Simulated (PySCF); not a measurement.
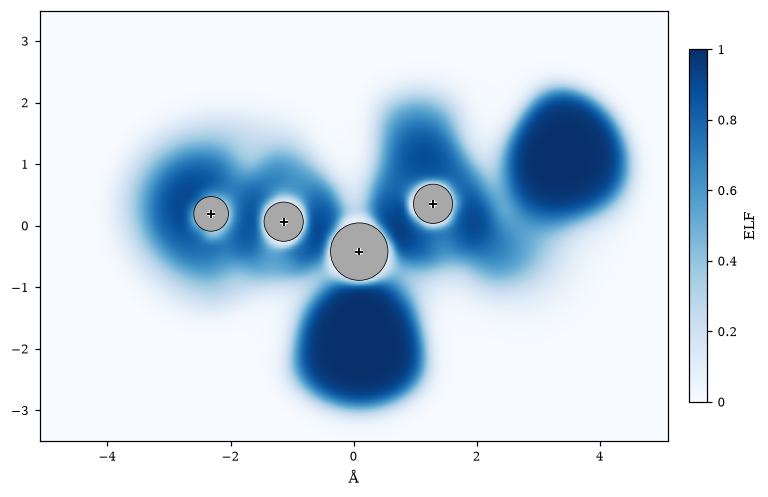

The electron localisation function on a plane through atoms (crosses mark nuclei in the plane; grey discs cover the cores).

Computed with CAM-B3LYP/def2-SVPD, SCF density, gas phase (PySCF).

Candidates:
A. C₃H₁₂N₂Si₂
B. CH₃BN₂O
C. C₃H₉Ga₃S₃

Question: Which system is this?

Answer: Candidate B: CH₃BN₂O on the plane of atoms N2, B3 and N4, which holds N, B and O. N–O (1.20 Å): the ELF peaks at about 0.85 between the atoms: localised, covalent bonding. B–N (1.32 Å): the ELF peaks at about 0.90 between the atoms: a polar covalent bond.

Timing: 3 timed runs behind this (TDDFT CAM-B3LYP/def2-SVPD; inputs of 8 to 19 atoms) took 20 s to 2 min of wall time each, on 1 to 2 threads of AMD EPYC 9R45 or Arm Neoverse N1. The hosts were shared with other jobs.
